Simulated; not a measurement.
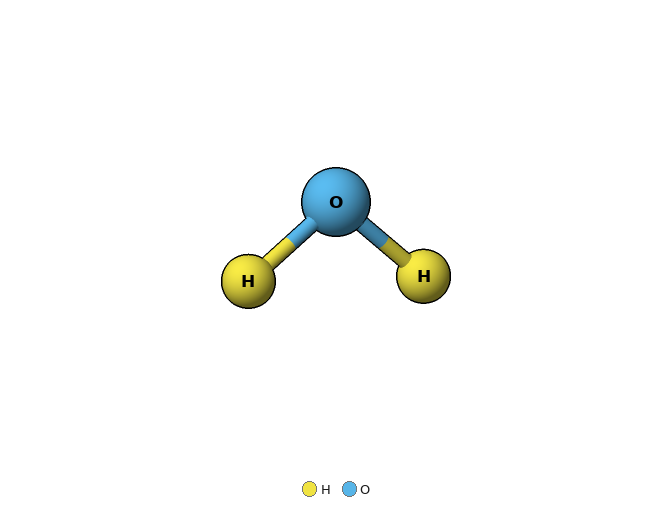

The picture shows a molecular structure as a ball-and-stick model.

Computed geometry: PBE0-D4/def2-TZVP optimisation.

Describe the molecule.

The molecule is H₂O. The point group is C2v. Coordination: 1 O bent.

The parts below concern this one geometry. Atoms keep their numbers from picture to picture.

### Vibrations

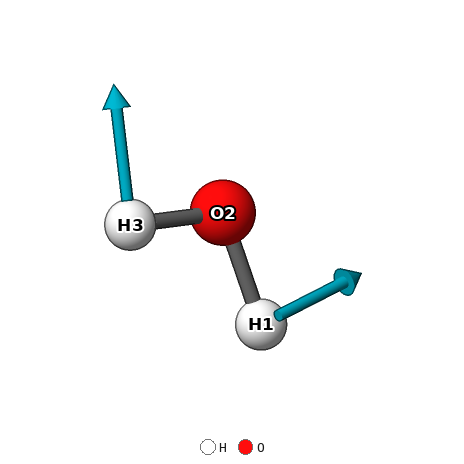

The arrows show one normal mode. Harmonic vibrations computed with RKS PBE0-D4/def2-TZVP at a stationary point of the same level.

**What kind of motion is it?**

Mostly H–O–H bending.

**At what wavenumber does it lie?**

1623 cm⁻¹; it is mode 1 of 3 counted from the lowest.

### Dipole moment

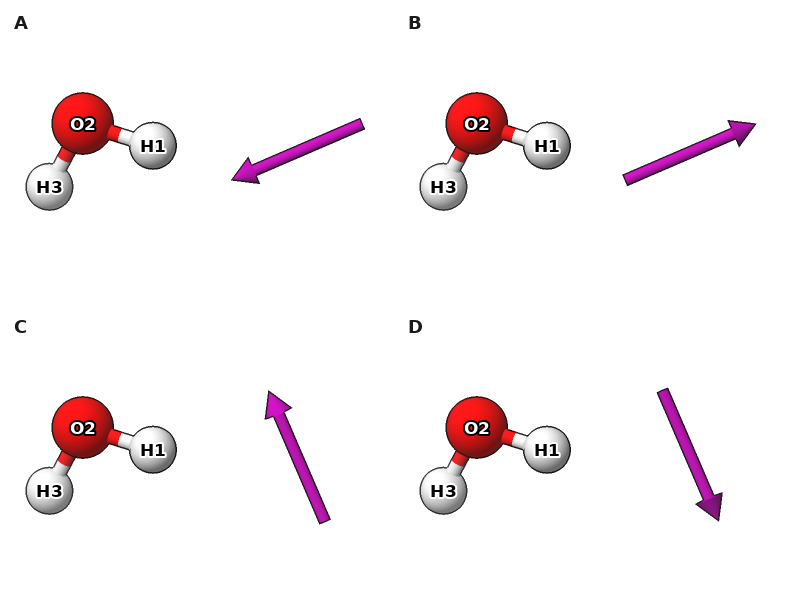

The same molecule four times, each with an arrow. Level of theory: RKS PBE0-D4/def2-TZVP.

**Which arrow points along the dipole moment, from the negative to the positive end?**

D. The dipole moment is 2.07 D; it points from the side of O2 to the side of H1, H3 (the outermost atoms at the two ends).

### Charges

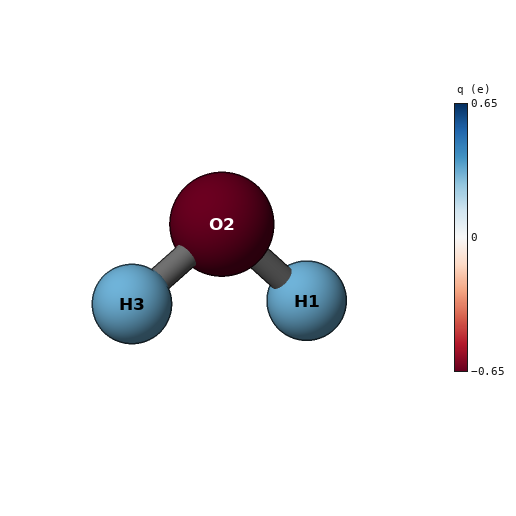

Atoms are coloured by their Mulliken charges. Level of theory: RKS PBE0-D4/def2-TZVP.

List the Mulliken charges.

```csv
atom,value (e)
H1,0.32
O2,−0.65
H3,0.32
```

Mulliken values depend strongly on the basis set and can even reverse the polarity of a bond.

Wall-clock times with 3 atoms in the input: PBE0-D4/def2-TZVP relaxation, 0.5 s; PBE0-D4/def2-TZVP vibrational analysis, 0.6 s. They ran on 4 threads of Arm Neoverse V1. Launch command: `dft run in.yaml --threads 4 --pin off --events-out ev --progress --plain --max-ram 9574MiB`. This isn't a like-for-like benchmark. The hosts were shared, so the times are rough. The program was a development build.
